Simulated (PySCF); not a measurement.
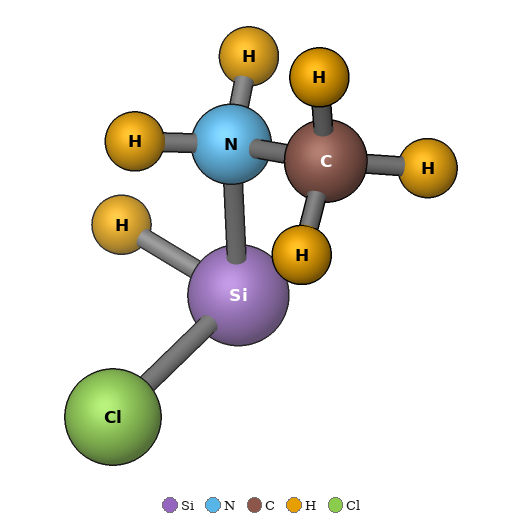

The computed structure is the end point of a PBE0-D4/def2-TZVP optimisation. No frequency run is at hand to confirm it as a minimum. Method: RHF-CCSD(T), frozen core/def2-TZVPP, density fitting (PySCF 2.14.0).

> Give the T1 diagnostic at this level.

0.010.

Time and hardware: the CCSD(T)/def2-TZVPP run behind this (10 atoms in its input) took 14 min of wall time on 4 threads of Intel Xeon at 2.5 GHz. The host was shared with other jobs, which can slow a run.
